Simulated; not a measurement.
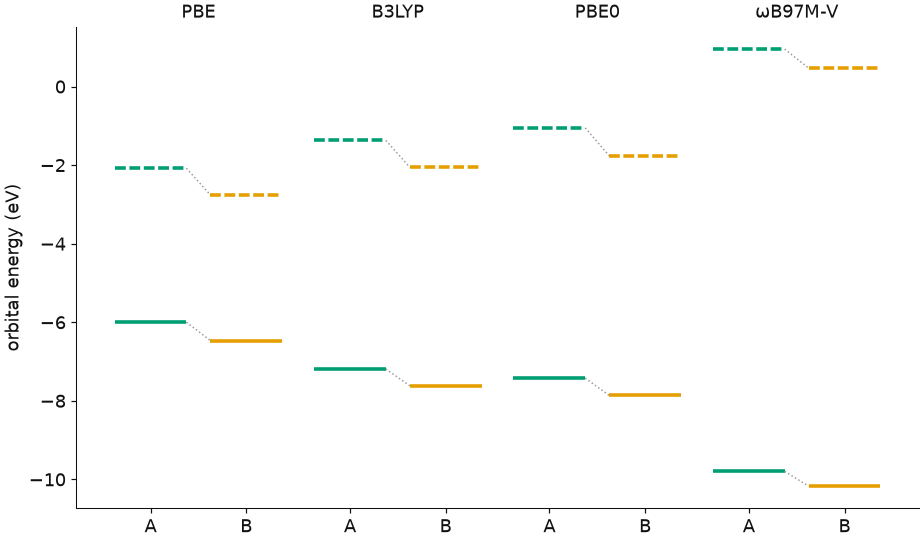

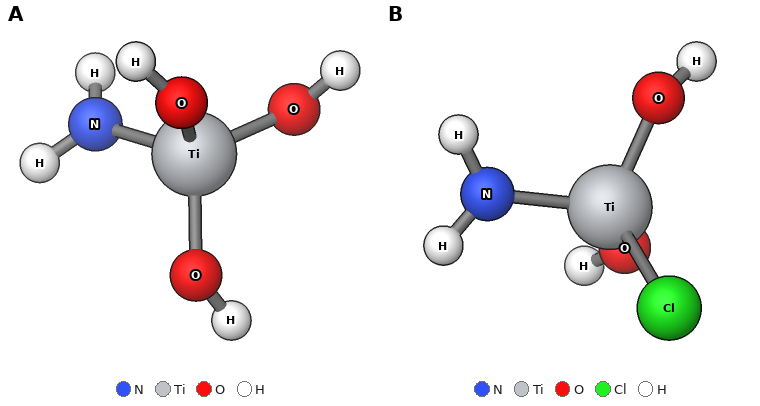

One change: A, TiNH₅O₃ (SMILES [NH2][Ti]([OH])([OH])[OH]), becomes B, TiNH₄O₂Cl (SMILES [NH2][Ti]([OH])([OH])[Cl]). OH on Ti is replaced by Cl. HOMO (solid) and LUMO (dashed) computed in def2-TZVPP at PBE0-D4/def2-TZVP geometries, both minima by their frequencies, gas phase. Empty levels above zero depend strongly on the basis.

Q: What does the change do to HOMO and LUMO?

A: PBE: the HOMO falls by 0.47 eV, the LUMO falls by 0.68 eV, and the separation goes from 3.92 to 3.71 eV. B3LYP: the HOMO falls by 0.43 eV, the LUMO falls by 0.68 eV, and the separation goes from 5.82 to 5.56 eV. PBE0: the HOMO falls by 0.44 eV, the LUMO falls by 0.71 eV, and the separation goes from 6.37 to 6.10 eV. ωB97M-V: the HOMO falls by 0.37 eV, the LUMO falls by 0.48 eV, and the separation goes from 10.75 to 10.64 eV.

Q: Do the functionals agree on the effect?

A: They agree on the direction for both levels; the HOMO shift lies between −0.47 and −0.37 eV and the LUMO shift between −0.71 and −0.48 eV, while the separations themselves differ by up to 6.9 eV between functionals.
